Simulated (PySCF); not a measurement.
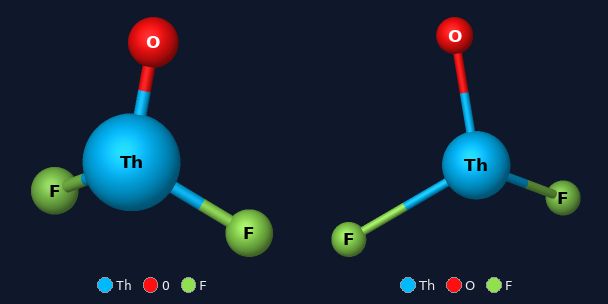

Figure made from data computed with PySCF.

The same structure drawn twice, from different directions.

The species is neutral and a spin singlet.

Question: What is the molecular formula?

Answer: ThOF2, 4 atoms: 1 thorium, 1 oxygen and 2 fluorine.

Question: How many atoms are distinct by symmetry?

Answer: 3: 1 Th, 1 O, 2 F.

The search tried a few shapes and spins; others may lie lower.

Cost: the PySCF run behind this (4 atoms in its input) took 85 s of wall time on 4 threads of Arm Neoverse V2. The host was shared with other jobs, which can slow a run.
